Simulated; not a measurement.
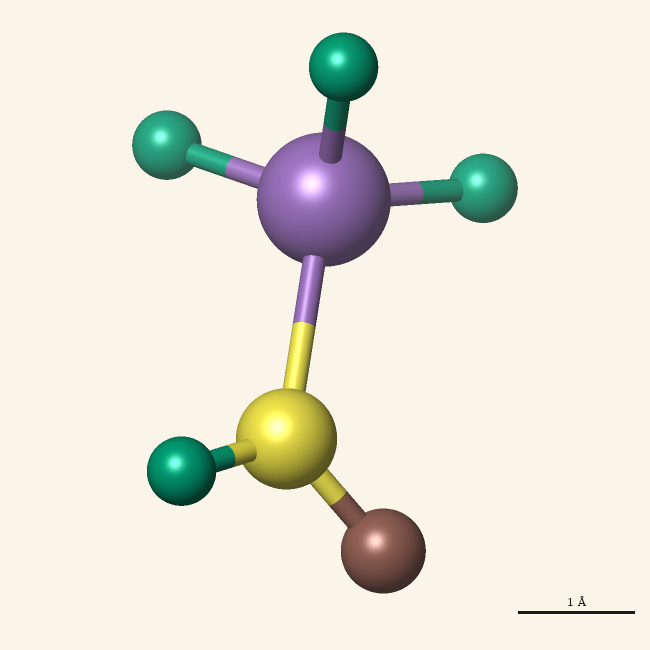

Ball-and-stick drawing of a structure. Colours: fluorine brown, boron yellow, tin purple, hydrogen teal.

Computed geometry: PBE0-D4/def2-TZVP optimisation. No frequency run is at hand to confirm it as a minimum.

Describe the molecule.

It has 7 atoms: 1 boron, 1 fluorine, 4 hydrogen and 1 tin (BFH₄Sn). Its SMILES string is `F[BH][SnH3]`. Among its groups: B–H bond. The point group is Cs. Coordination: 1 B trigonal planar; 1 Sn tetrahedral.

Cost: the PBE0-D4/def2-TZVP relaxation behind this (7 atoms in its input) needed 1.9 min of wall time on 2 threads of Arm Neoverse V2. The host was shared, and the program was a development build.
